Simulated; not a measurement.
# Simulated STM of Cr monolayer on Rh(100), started antiferromagnetic

Wanted: filled- and empty-state images of Cr monolayer on Rh(100), started antiferromagnetic.

Method: plane-wave DFT, PBE, built-in PAW, in the first sound run; inputs show where later runs differ.

## 1. The structure

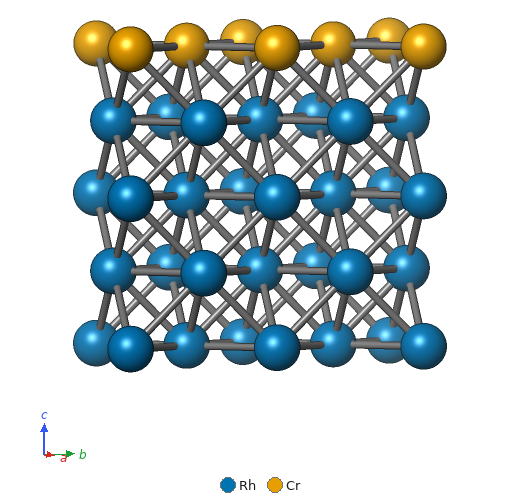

Start, viewed from the side, with the c axis up; rhodium blue, chromium orange. 1×2×1 cells are drawn. Some periodic images of atoms are drawn too.

The cell holds 10 atoms: 8 Rh and 2 Cr. Cell: a = 3.800 Å, b = 3.800 Å, c = 24.576 Å, α = 90.0°, β = 90.0°, γ = 90.0°. Vacuum lies along c.

## 2. Relaxing the slab

The structure is relaxed first, because levels and dipoles at a surface follow the positions of the outer atoms.

File input.yaml:

```yaml
crystal:
  lattice:
    - [3.8, 0.0, 0.0]
    - [0.0, 3.8, 0.0]
    - [0.0, 0.0, 24.575915493]
  atoms:
    - { symbol: Rh, position: [0.0, 0.0, 0.3458670747] }
    - { symbol: Rh, position: [0.5, 0.5, 0.3458670747] }
    - { symbol: Rh, position: [0.0, 0.5, 0.4231785385] }
    - { symbol: Rh, position: [0.5, 0.0, 0.4231785385] }
    - { symbol: Rh, position: [0.0, 0.0, 0.5004900022] }
    - { symbol: Rh, position: [0.5, 0.5, 0.5004900022] }
    - { symbol: Rh, position: [0.0, 0.5, 0.577801466] }
    - { symbol: Rh, position: [0.5, 0.0, 0.577801466] }
    - { symbol: Cr, position: [0.0, 0.0, 0.6541329253], spin: 3.0 }
    - { symbol: Cr, position: [0.5, 0.5, 0.6541329253], spin: -3.0 }
magnetization:
  spin_polarized: true
kpoints:
  mp_grid: { grid: [7, 7, 1] }
hamiltonian:
  xc: pbe
scf:
  occupations: { method: fermi_dirac, width: 0.1 }
  convergence: { dr2_threshold: 1.0e-08 }
efield:
  axis: 3
  dipole_correction: true
  ramp_position: 0.97
  ramp_width: 0.06
relax:
  f_tol: 0.015
  max_steps: 90
  constraints: [{ sites: [0, 1, 2, 3] }]
output:
  write_potential: true
  write_density: true
  volumetric_format: npy
```

Launch:

```console
$ dft run input.yaml --threads 4 --pin off --max-ram 6144MiB --backend cpu --events-out ev --progress --plain --runs-dir out
```

Numbers of over 12 decimals in the logs are rounded to 6 here.

What it wrote:

```text
Engine: dft, x86_64-unknown-linux-gnu
Pseudopotentials: kind: paw
Pseudopotential: Rh, paw, valence charge 17, recommended cutoff 420 eV (normal), Rh.paw
Pseudopotential: Cr, paw, valence charge 14, recommended cutoff 420 eV (normal), Cr.paw
Functional definition: PBE
  parameter kappa = 0.804
  parameter beta = 0.066725
  exchange = pbe_x(kappa = kappa, mu = beta*pi^2/3)
  correlation = pbe_c(beta = beta)
Crystal: 10 atoms, lattice volume = 354.876 Å³
Basis set: ecut = 420 eV, 6923 PW (Γ), exchange–correlation on 54×54×360 points (8 copies of the dense FFT grid, shifted against one another)
Bands: 102, of which v1, the nominal top of the filled ones, is band 82 counted from 1 (81 counted from 0)
Symmetry: 8 space group operations
k-points: 10 of 49
Non-local potential: Rh, projectors of the file, l = 0: 3, l = 1: 2, l = 2: 2, l = 3: 1
Non-local potential: Cr, projectors of the file, l = 0: 3, l = 1: 2, l = 2: 3, l = 3: 1
PAW form: soft (Blöchl's): semilocal exchange-correlation on the pseudo side does not see the compensation charge
PAW one-centre angular grid: Rh, 590 points (default); XC on 64 Gauss nodes
PAW one-centre angular grid: Cr, 590 points (default); XC on 64 Gauss nodes
Initial density: superposition of atomic densities (neutral atoms: chi_scale 0, normalization atom)
Starting moments: Σ|m| = 6 μB on 2 of 10 sites
Initial wavefunctions: pseudopotential atomic-orbital guess
Functional: x = pbe(κ = 0.804, μ = 0.219515), c = pbe(β = 0.066725)
SCF iter   1: F=—  HF=-57979.611230 eV  |F-HF|=—  |Δ(HF+E_count)|=         —  Δρ=3.65e-2 (↑3.65e-2 ↓3.65e-2)  dr2=2.90e1  dr2_m=6.55e-2  M=0.001 μB ∫|m|=5.524 μB  β_m=0.30  ethr=3.10e-3  p=-0.000 e·Å  D=-6.32e-7 V/Å  ΔV_dip=0.00 eV  dr2_dipole=2.41e-1  V_vac-E_F(+/−)=5.86/5.86 eV  ⟨swp⟩=7.5  Hψ=8662  notcnv=0  defer=16
Mixer restart at iter 1: flushing history
efield: sawtooth ramp at fractional position 0.9700 (set: `efield.ramp_position`, or a place that a band, a saddle search or an elastic batch's reference lends), width 0.0600; the density the first Hamiltonian is built on has a dipole p = -0.000 e·Å; the dipole correction subtracts the counter field D = -6.32e-7 V/Å, which shifts the + side's vacuum level by +0.00 eV against the − side's; the planar-averaged density in the ramp window peaks in size at 3.8e-6 e/Å³
preconditioner: auto → LDOS  [metal: Δε(μ)=0.028 eV  Ē_g=5.540 eV  σ=0.100 eV  W_gap=0.07  n_scr=90 (ndim 8)  ℏωp=18.1 eV  f_vac=0.550  D(μ)=13.34/eV (n_scr^D=116)]
spin=Collinear: LDOS preconditioning applied to the charge; magnetization (m = ρ↑ − ρ↓) channel mixes plain (no charge-response kernel on spin).
SCF iter   2: F=—  HF=-57974.707586 eV  |F-HF|=—  |Δ(HF+E_count)|=    4.90e0  Δρ=1.65e-2 (↑1.65e-2 ↓1.65e-2)  dr2=6.95e0  dr2_m=5.68e-2  M=-0.001 μB ∫|m|=5.838 μB  β_m=0.38  ethr=3.10e-3  p=0.006 e·Å  D=3.17e-3 V/Å  ΔV_dip=-0.08 eV  dr2_dipole=1.63e-3  V_vac-E_F(+/−)=5.50/5.58 eV  ⟨swp⟩=2.8  Hψ=4282  notcnv=0  defer=44
density mixer auto → msr1: a metal under ldos (density of states about μ 2.87 of a free-electron gas's, 90 screened modes)
SCF iter   3: F=—  HF=-57974.025587 eV  |F-HF|=—  |Δ(HF+E_count)|=   6.82e-1  Δρ=7.94e-3 (↑7.93e-3 ↓7.94e-3)  dr2=8.08e-1  dr2_m=8.49e-2  M=-0.001 μB ∫|m|=6.137 μB  β_m=0.60  ethr=3.10e-3  p=0.023 e·Å  D=1.18e-2 V/Å  ΔV_dip=-0.29 eV  dr2_dipole=3.23e-2  V_vac-E_F(+/−)=5.06/5.35 eV  ⟨swp⟩=2.4  Hψ=3272  notcnv=0  defer=46
SCF iter   4: F=—  HF=-57974.075297 eV  |F-HF|=—  |Δ(HF+E_count)|=   4.97e-2  Δρ=3.38e-3 (↑3.37e-3 ↓3.38e-3)  dr2=3.22e-2  dr2_m=3.17e-2  M=-0.000 μB ∫|m|=6.477 μB  β_m=0.67  ethr=4.92e-4  p=0.035 e·Å  D=1.77e-2 V/Å  ΔV_dip=-0.43 eV  dr2_dipole=7.01e-5  V_vac-E_F(+/−)=4.67/5.11 eV  ⟨swp⟩=2.6  Hψ=3082  notcnv=0  defer=46
SCF iter   5: F=—  HF=-57974.135167 eV  |F-HF|=—  |Δ(HF+E_count)|=         —  Δρ=5.59e-3 (↑5.59e-3 ↓5.59e-3)  dr2=7.99e-2  dr2_m=9.52e-2  M=0.000 μB ∫|m|=6.953 μB  β_m=0.67  ethr=1.96e-5  p=0.040 e·Å  D=2.02e-2 V/Å  ΔV_dip=-0.50 eV  dr2_dipole=1.56e-2  V_vac-E_F(+/−)=4.58/5.07 eV  ⟨swp⟩=2.7  Hψ=4345  notcnv=0  defer=48
SCF iter   6: F=—  HF=-57974.116688 eV  |F-HF|=—  |Δ(HF+E_count)|=   1.85e-2  Δρ=1.21e-3 (↑1.21e-3 ↓1.21e-3)  dr2=1.39e-2  dr2_m=4.41e-3  M=-0.000 μB ∫|m|=6.961 μB  β_m=0.75  ethr=1.96e-5  p=0.043 e·Å  D=2.17e-2 V/Å  ΔV_dip=-0.53 eV  dr2_dipole=5.85e-3  V_vac-E_F(+/−)=4.51/5.04 eV  ⟨swp⟩=2.0  Hψ=3369  notcnv=0  defer=48
SCF iter   7: F=—  HF=-57974.117700 eV  |F-HF|=—  |Δ(HF+E_count)|=   1.01e-3  Δρ=1.10e-3 (↑1.09e-3 ↓1.10e-3)  dr2=5.03e-3  dr2_m=2.90e-3  M=-0.000 μB ∫|m|=7.008 μB  β_m=0.58  ethr=8.47e-6  p=0.042 e·Å  D=2.14e-2 V/Å  ΔV_dip=-0.53 eV  dr2_dipole=3.55e-4  V_vac-E_F(+/−)=4.51/5.04 eV  ⟨swp⟩=2.0  Hψ=3023  notcnv=0  defer=48
SCF iter   8: F=—  HF=-57974.116313 eV  |F-HF|=—  |Δ(HF+E_count)|=   1.39e-3  Δρ=1.46e-4 (↑1.46e-4 ↓1.45e-4)  dr2=1.32e-4  dr2_m=5.79e-5  M=-0.000 μB ∫|m|=6.995 μB  β_m=0.64  ethr=3.07e-6  p=0.043 e·Å  D=2.22e-2 V/Å  ΔV_dip=-0.54 eV  dr2_dipole=7.65e-6  V_vac-E_F(+/−)=4.49/5.04 eV  ⟨swp⟩=2.0  Hψ=2934  notcnv=0  defer=48
SCF iter   9: F=—  HF=-57974.116336 eV  |F-HF|=—  |Δ(HF+E_count)|=   2.29e-5  Δρ=7.75e-5 (↑7.61e-5 ↓7.75e-5)  dr2=7.64e-5  dr2_m=1.49e-5  M=-0.000 μB ∫|m|=7.003 μB  β_m=0.64  ethr=8.03e-8  p=0.044 e·Å  D=2.26e-2 V/Å  ΔV_dip=-0.55 eV  dr2_dipole=1.85e-5  V_vac-E_F(+/−)=4.48/5.03 eV  ⟨swp⟩=3.5  Hψ=4382  notcnv=0  defer=48
SCF iter  10: F=—  HF=-57974.116342 eV  |F-HF|=—  |Δ(HF+E_count)|=   6.20e-6  Δρ=2.60e-5 (↑2.59e-5 ↓2.60e-5)  dr2=4.74e-6  dr2_m=1.25e-6  M=-0.000 μB ∫|m|=7.009 μB  β_m=0.69  ethr=4.66e-8  p=0.045 e·Å  D=2.28e-2 V/Å  ΔV_dip=-0.56 eV  dr2_dipole=2.91e-7  V_vac-E_F(+/−)=4.47/5.03 eV  ⟨swp⟩=2.0  Hψ=2739  notcnv=0  defer=48
SCF iter  11: F=—  HF=-57974.116344 eV  |F-HF|=—  |Δ(HF+E_count)|=   1.44e-6  Δρ=2.06e-5 (↑2.04e-5 ↓2.06e-5)  dr2=1.71e-6  dr2_m=1.13e-6  M=-0.000 μB ∫|m|=7.010 μB  β_m=0.84  ethr=2.89e-9  p=0.045 e·Å  D=2.29e-2 V/Å  ΔV_dip=-0.56 eV  dr2_dipole=2.85e-7  V_vac-E_F(+/−)=4.47/5.03 eV  ⟨swp⟩=3.0  Hψ=3752  notcnv=0  defer=48
SCF iter  12: F=—  HF=-57974.116345 eV  |F-HF|=—  |Δ(HF+E_count)|=   7.40e-7  Δρ=6.55e-6 (↑6.55e-6 ↓6.47e-6)  dr2=1.23e-7  dr2_m=1.15e-7  M=-0.000 μB ∫|m|=7.010 μB  β_m=0.92  ethr=1.04e-9  p=0.045 e·Å  D=2.29e-2 V/Å  ΔV_dip=-0.56 eV  dr2_dipole=4.29e-9  V_vac-E_F(+/−)=4.47/5.03 eV  ⟨swp⟩=2.3  Hψ=2984  notcnv=0  defer=48
[...]
efield: sawtooth ramp at fractional position 0.9700 (set: `efield.ramp_position`, or a place that a band, a saddle search or an elastic batch's reference lends), width 0.0600; the density the first Hamiltonian is built on has a dipole p = 0.044 e·Å; the dipole correction subtracts the counter field D = 2.25e-2 V/Å, which shifts the + side's vacuum level by -0.55 eV against the − side's; the planar-averaged density in the ramp window peaks in size at 6.6e-6 e/Å³
preconditioner: auto → LDOS  [metal: Δε(μ)=0.040 eV  Ē_g=5.153 eV  σ=0.100 eV  W_gap=0.10  n_scr=60 (ndim 8)  ℏωp=18.1 eV  f_vac=0.552  D(μ)=13.87/eV (n_scr^D=124)]
spin=Collinear: LDOS preconditioning applied to the charge; magnetization (m = ρ↑ − ρ↓) channel mixes plain (no charge-response kernel on spin).
SCF iter   2: F=—  HF=-57974.176975 eV  |F-HF|=—  |Δ(HF+E_count)|=   1.03e-3  Δρ=6.40e-5 (↑6.40e-5 ↓6.40e-5)  dr2=1.78e-5  dr2_m=6.93e-6  M=0.000 μB ∫|m|=6.733 μB  β_m=0.50  ethr=2.67e-8  p=0.044 e·Å  D=2.25e-2 V/Å  ΔV_dip=-0.55 eV  dr2_dipole=1.04e-9  V_vac-E_F(+/−)=4.46/5.02 eV  ⟨swp⟩=2.0  Hψ=3091  notcnv=0  defer=48
density mixer auto → msr1: a metal under ldos (density of states about μ 2.88 of a free-electron gas's, 90 screened modes)
SCF iter   3: F=—  HF=-57974.176974 eV  |F-HF|=—  |Δ(HF+E_count)|=   5.53e-7  Δρ=2.03e-5 (↑2.03e-5 ↓2.03e-5)  dr2=1.73e-6  dr2_m=8.70e-7  M=-0.000 μB ∫|m|=6.734 μB  β_m=0.53  ethr=1.09e-8  p=0.044 e·Å  D=2.26e-2 V/Å  ΔV_dip=-0.55 eV  dr2_dipole=1.92e-8  V_vac-E_F(+/−)=4.46/5.02 eV  ⟨swp⟩=2.1  Hψ=2922  notcnv=0  defer=48
SCF iter   4: F=—  HF=-57974.176974 eV  |F-HF|=—  |Δ(HF+E_count)|=   6.35e-8  Δρ=2.58e-6 (↑2.58e-6 ↓2.55e-6)  dr2=1.11e-7  dr2_m=5.27e-9  M=0.000 μB ∫|m|=6.733 μB  β_m=0.52  ethr=1.05e-9  p=0.044 e·Å  D=2.26e-2 V/Å  ΔV_dip=-0.55 eV  dr2_dipole=2.07e-9  V_vac-E_F(+/−)=4.46/5.02 eV  ⟨swp⟩=2.0  Hψ=3358  notcnv=0  defer=48
SCF iter   5: F=—  HF=-57974.176974 eV  |F-HF|=—  |Δ(HF+E_count)|=   7.96e-8  Δρ=1.45e-6 (↑1.45e-6 ↓1.45e-6)  dr2=2.05e-8  dr2_m=3.45e-9  M=-0.000 μB ∫|m|=6.733 μB  β_m=0.57  ethr=6.76e-11  p=0.044 e·Å  D=2.26e-2 V/Å  ΔV_dip=-0.55 eV  dr2_dipole=4.93e-9  V_vac-E_F(+/−)=4.46/5.02 eV  ⟨swp⟩=3.1  Hψ=3550  notcnv=0  defer=48
SCF iter   6: F=—  HF=-57974.176974 eV  |F-HF|=—  |Δ(HF+E_count)|=   5.30e-8  Δρ=5.54e-7 (↑5.54e-7 ↓5.48e-7)  dr2=1.39e-8  dr2_m=5.80e-10  M=-0.000 μB ∫|m|=6.733 μB  β_m=0.55  ethr=1.25e-11  p=0.044 e·Å  D=2.26e-2 V/Å  ΔV_dip=-0.55 eV  dr2_dipole=6.39e-9  V_vac-E_F(+/−)=4.46/5.02 eV  ⟨swp⟩=2.0  Hψ=2919  notcnv=0  defer=48
SCF iter   7: F=-57974.176974 eV  HF=-57974.176974 eV  |F-HF|=7.58e-9  |Δ(HF+E_count)|=   1.36e-8  Δρ=2.73e-7 (↑2.73e-7 ↓2.69e-7)  dr2=6.25e-9  dr2_m=9.12e-11  M=-0.000 μB ∫|m|=6.733 μB  ethr=6.10e-12  p=0.044 e·Å  D=2.26e-2 V/Å  ΔV_dip=-0.55 eV  dr2_dipole=3.06e-9  V_vac-E_F(+/−)=4.46/5.02 eV  ⟨swp⟩=7.1  Hψ=11952  notcnv=0
SCF 5 converged in 7 iterations: F = -57974.176974 eV  dr2 = 6.25e-9
relax step   5: F+E_penalty+E_count = -57974.17697431 eV  Δ(F+E_penalty+E_count) = -4.168e-5 eV  max|allowed force component| = 1.058e-3 eV/Å  Δτ_max = 0.0020 Å  (7 SCF iters, accepted)
NSCF: frozen V_eff on 10 k-points
the band table was solved once a step of the walk had ended and its energy, with any forces and stress, was formed, with the checks that follow a solve (10151 applications of the Hamiltonian). They found nothing against the state; the energy, forces and stress were not computed again (output.eigenvalues in the input reference)
WARN: The output density's exchange-correlation potential varies sharply where the density is thin. Do not read a vacuum level from v_tot or v_xc, or from such a field of the output density. On a cell that repeats whose density bears no net charge and no dipole along the vacuum's axis use v_es (v_loc + v_h of the components); under efield.dipole_correction with no amplitude use v_es + v_field, which holds any externa [...]
SCF converged after 7 iterations
Magnetization: -0.0000 μB (82.0000 up, 82.0000 down)
Absolute magnetization: 6.7334 μB (∫|ρ↑−ρ↓|, with the PAW one-centre terms)
Spin contamination: 2.9993 ħ² per cell (⟨S²⟩ above its minimum at these occupations)
Per-site moments (μB) at R_I (Å): [(-0.039026, 1.108390), (0.039027, 1.108390), (1.5312658457235654e-8, 1.108390), (1.5312658495087895e-8, 1.108390), (0.065575, 1.108390), (-0.065575, 1.108390), (1.7682393732226243e-8, 1.076648), (1.7682393672543083e-8, 1.076648), (2.813995, 1.076648), (-2.813995, 1.076648)]
Free energy (F): -57974.176974 eV
Harris-Foulkes:  -57974.176974 eV  (|F-HF|=7.58e-9)
Internal energy: -57973.707670 eV  (E = F + TS)
E sigma→0 (E₀):  -57973.942322 eV
Entropy (-TS):   -0.469305 eV (-46.930 meV/atom)
Fermi energy:    5.321693 eV
Dipole field:    D = 0.022625 V/Å  (p = 0.044371 e·Å, saw-weighted, corrected)
Work function:   Φ+ = 4.4642 eV   Φ− = 5.0202 eV
Levels:          The Fermi level and band energies are counted from a zero that moves with the ramp; work functions are not
--- Per-component energies (eV) ---
  E_band       = -3631.491038
  E_kinetic    = 5265.405090
  E_local      = -284276.219409  (includes V_loc(G=0)·N_el)
  E_nonlocal   = 3008.971314
  E_hartree    = 138802.364287
  E_xc         = -2046.393418
  E_vxc        = -2573.522388  (∫ρ·V_xc dr)
  E_paw        = -31094.407455  (= ΣΔE_a)
  E_vpaw       = -2661.257206  (= ΣTr[D̂ρ^β])
  E_aug_tail   = 0.007601  (compensation charges beyond the density's cutoff)
  E_efield     = 0.000502  (sawtooth field / dipole correction)
  E_vefield    = 0.408826  (∫n·V_field dr)
  E_ewald      = 112366.563818
  E_smearing   = -0.469305  (= −TS)
  E_closure    = 0.000000  (closes the sum)
  Σ components = -57974.176974   (vs F -57974.176974, Δ=0.00e0)
--- Forces (eV/Å), atoms counted from 1 ---
  atom   1  Rh     0.00000000     0.00000000     0.24879635
  atom   2  Rh     0.00000000     0.00000000     0.24879602
  atom   3  Rh    -0.00000000     0.00000000    -0.24902752
  atom   4  Rh    -0.00000000     0.00000000    -0.24902752
  atom   5  Rh    -0.00000000    -0.00000000    -0.00082242
  atom   6  Rh    -0.00000000     0.00000000    -0.00082248
  atom   7  Rh     0.00000000     0.00000000     0.00105754
  atom   8  Rh     0.00000000     0.00000000     0.00105754
  atom   9  Cr    -0.00000000     0.00000000    -0.00001631
  atom  10  Cr    -0.00000000    -0.00000000    -0.00001807
  max |Σ_I F_I| component: 2.69e-5 eV/Å
--- Band table (eV; the first three rows and the last of 20) ---
  k-point 0 ↑: bands = [... 78 lower, 5.5715, 5.6110, 5.6110, 5.7701, 5.9164, 5.9825, 5.9825, 6.3100, ... 16 higher]
  k-point 1 ↑: bands = [... 78 lower, 5.4153, 5.5038, 5.5169, 5.5739, 5.6851, 5.7368, 5.8761, 5.9943, ... 16 higher]
  k-point 2 ↑: bands = [... 78 lower, 4.9366, 5.0558, 5.1457, 5.2944, 5.3584, 5.3670, 5.4834, 5.5113, ... 16 higher]
  k-point 9 ↓: bands = [... 78 lower, 4.9243, 5.1122, 5.2234, 5.5227, 5.5274, 5.6569, 5.6675, 5.8445, ... 16 higher]
--- Relaxed structure (5 steps of the walk, 5 accepted, 0 SCFs on fresh bases) ---
  F+E_penalty+E_count = -57974.17697431 eV   max|allowed force component| = 1.058e-3 eV/Å
  atoms:
    - { symbol: Rh, position: [0.0, 0.0, 0.3458670747] }
    - { symbol: Rh, position: [0.500000, 0.500000, 0.3458670747] }
    - { symbol: Rh, position: [0.0, 0.500000, 0.4231785385] }
    - { symbol: Rh, position: [0.500000, 0.0, 0.4231785385] }
    - { symbol: Rh, position: [3.58728405889415e-19, 0, 0.500775] }
    - { symbol: Rh, position: [0.500000, 0.500000, 0.500775] }
    - { symbol: Rh, position: [4.662873492230367e-18, 0.500000, 0.581512] }
    - { symbol: Rh, position: [0.500000, 0.0, 0.581512] }
    - { symbol: Cr, position: [2.4578255579274936e-19, 0, 0.654329] }
    - { symbol: Cr, position: [0.500000, 0.500000, 0.654329] }
```

Run time: 40 s. Hardware: 4 threads of AMD EPYC 9R45, shared host; peak memory 1.4 GiB.

Step by step:

```
step  energy less that of the first step (eV)  largest force component (eV/Å)
   1                                   0.0000                          0.7114
   2                                  -0.0478                          0.1960
   3                                  -0.0540                          0.1800
   4                                  -0.0606                          0.0207
   5                                  -0.0606                          0.0011
```

The run keeps the 8 symmetry operations that it works with, so distortions that break them were not tested.

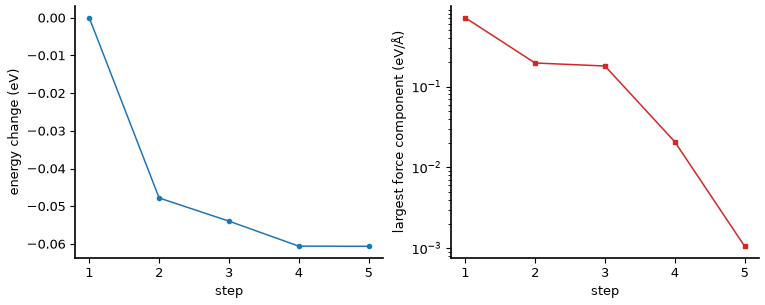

Energy and largest force along the relaxation.

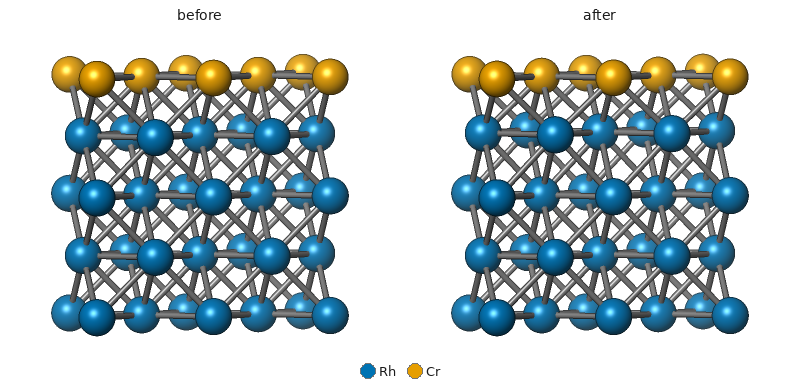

The structure before and after the relaxation, drawn at the same scale.

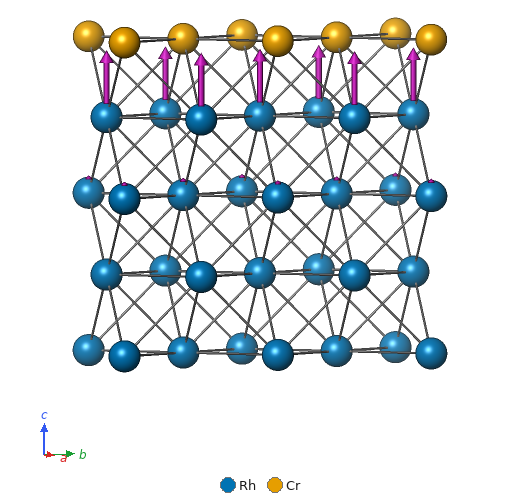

Displacements in the relaxation, exaggerated; the longest in the cell stands for 0.09 Å. 1×2×1 cells are drawn. Some periodic images of atoms are drawn too.

The atoms that moved most (Å):

| atom | dx | dy | dz | length |
| --- | --- | --- | --- | --- |
| Rh7 | 0.000 | 0.000 | 0.091 | 0.091 |
| Rh8 | 0.000 | 0.000 | 0.091 | 0.091 |
| Rh6 | 0.000 | 0.000 | 0.007 | 0.007 |
| Rh5 | 0.000 | 0.000 | 0.007 | 0.007 |

Numbers from this step:

| Property | Result |
| --- | --- |
| energy at zero smearing | -57973.9423 eV |
| work function, upper face | 4.464 eV |
| work function, lower face | 5.020 eV |
| dipole along the normal | 0.04437 e·Å |
| step between the vacuum levels | -0.5560 eV |

Site moment by atom:

```
atom  site moment (μB)
 Rh1             -0.04
 Rh2              0.04
 Rh3              0.00
 Rh4              0.00
 Rh5              0.07
 Rh6             -0.07
 Rh7              0.00
 Rh8              0.00
 Cr9              2.81
Cr10             -2.81
```

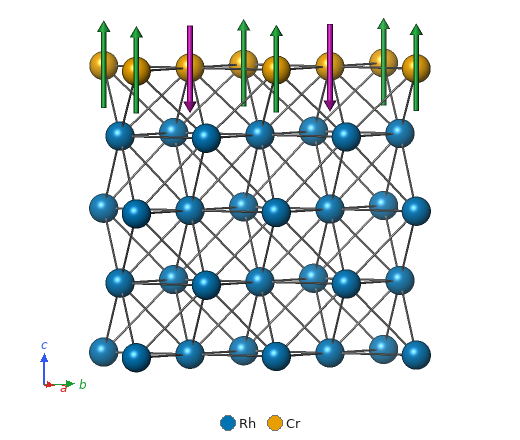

Site moment as arrows, the longest 2.81 μB. Up and down stand for the sign. Arrows give size and sign along the axis of quantisation, drawn up and down the page. The two directions have two colours. 1×2×1 cells are drawn. Some periodic images of atoms are drawn too.

The relaxation took 5 steps and lowered the energy by 0.061 eV; the largest force on the free atoms ends at 0.0011 eV/Å.

The work function of the upper face is 4.46 eV.

(Part 1 of 3 ends here.)

[Logs are printed without paths, hosts, clocks, repeated set-up lines and the standing remarks that a program may print on its own settings, such as how far it seeks lower states.]

[Hosts, paths, dates, database ids (printed as entryN), source tags and the programs' standing remarks are cut or masked in the printed files.]
